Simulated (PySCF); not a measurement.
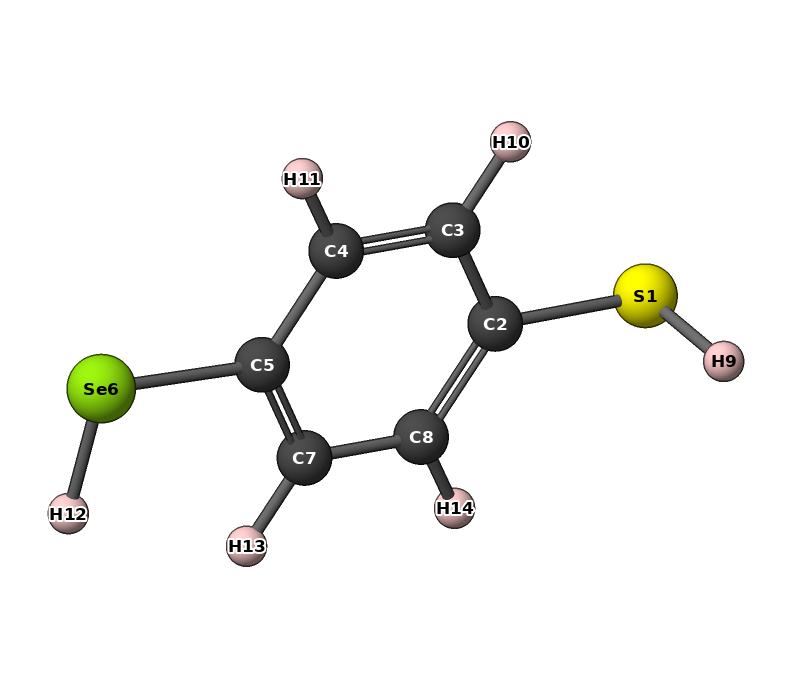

The questions are on IAO charges. The computed structure is the end point of a GFN2-xTB optimisation. No frequency run is at hand to confirm it as a minimum. Properties computed with PBE0/pcSseg-1, gas phase (PySCF 2.14.0).

Question: Which atom carries the highest charge (most positive or least negative)?

Answer: H10, H14 (0.17 e).

Question: And the lowest?

Answer: C4, C7 (−0.16 e).

List the IAO charges.

```json
{"atom": "S1", "value (e)": "−0.05"}
{"atom": "C2", "value (e)": "−0.11"}
{"atom": "C3", "value (e)": "−0.14"}
{"atom": "C4", "value (e)": "−0.16"}
{"atom": "C5", "value (e)": "−0.11"}
{"atom": "Se6", "value (e)": "0.08"}
{"atom": "C7", "value (e)": "−0.16"}
{"atom": "C8", "value (e)": "−0.14"}
{"atom": "H9", "value (e)": "0.10"}
{"atom": "H10", "value (e)": "0.17"}
{"atom": "H11", "value (e)": "0.16"}
{"atom": "H12", "value (e)": "0.05"}
{"atom": "H13", "value (e)": "0.15"}
{"atom": "H14", "value (e)": "0.17"}
```

The geometry is semi-empirical. Around Se such bond lengths and angles can be off by a tenth of an ångström or more and by several degrees, and values that hang on the shape move with them.

Timing: the PBE0/pcSseg-1 NMR shielding run behind this (14 atoms in its input) took 50 s on one thread (processor not recorded).
